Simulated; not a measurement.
# GeI₄ (SMILES [I][Ge]([I])([I])[I]): what the fields show

```xyz
5

I    -1.1068   -0.0153    2.2312
Ge    0.0099   -0.0147   -0.0083
I     2.1217   -1.3520    0.1124
I    -1.5238   -1.0291   -1.7056
I     0.5488    2.3374   -0.6712
```

Geometry: PBE0-D4/def2-TZVP; core potentials replace the inner electrons of I.

The calculation used RKS PBE0-D4/def2-TZVPP.

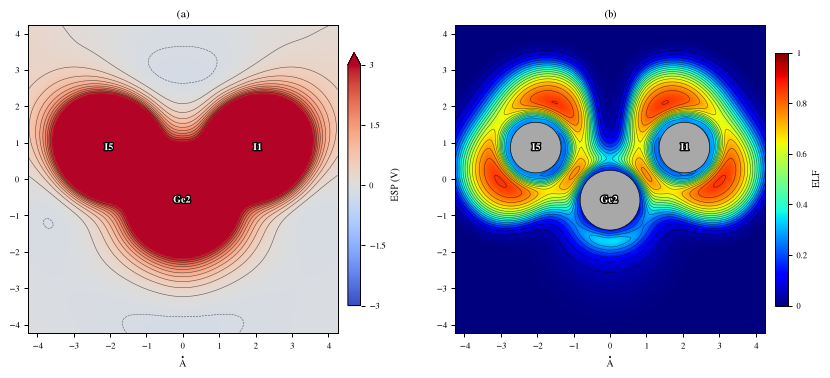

Figure 1. (a) electrostatic potential; (b) electron localisation function on the plane of atoms I1, Ge2 and I5. Grey discs cover the atomic cores in the ELF map.

Describe what can be read from this map.

Answer. The section cuts through I and Ge sites. Ge–I (2.50 Å): the ELF peaks at about 0.75 in the valence shell of I, 1.3 Å from its nucleus, and is about 0.75 at the midpoint. The ELF also peaks beside I5 and I1, away from the bonds: lone-pair regions. The potential has no marked negative region in this plane.

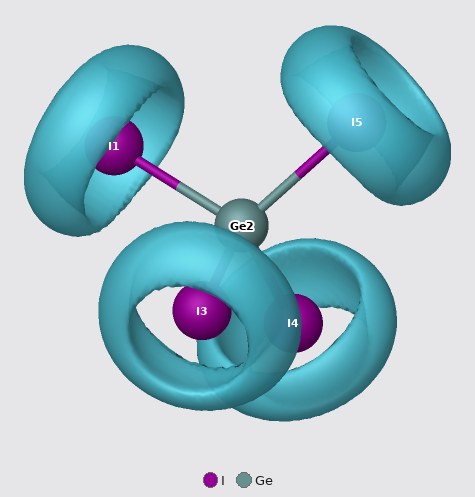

Figure 2. Isosurface of the electron localisation function at 0.8 (cyan), seen across its widest extent. Only the valence region is drawn (cores and ρ < 0.01 e/Å³ removed).

Describe the localisation domains.

Answer. At this value the surface marks out four rings or bowls of non-bonding electrons around I.

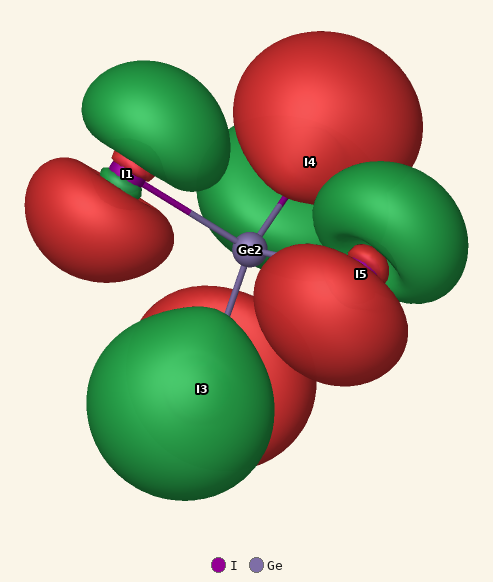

Figure 3. The HOMO at ±0.05 Å⁻³ᐟ² (green and red are the two phases), seen from one side.

What is the character of this orbital?

Answer. It lies mainly on I4 (about 35 %), I3 (about 35 %), I1 (about 15 %) and I5 (about 15 %); largely a combination of lone pairs on I4, I3, I1 and I5. It is one of a degenerate set, so its orientation is arbitrary. Its energy is −7.78 eV.

A run of the PBE0-D4/def2-TZVPP single point behind this (5 atoms in its input) needed 11 s of wall time on 2 threads of AMD EPYC 7R13. Launch command: `dft run in.yaml --threads 2 --pin off --events-out ev --progress --plain --max-ram 32768MiB --backend cpu`. The host was shared, so the time is rough. The program was a development build.
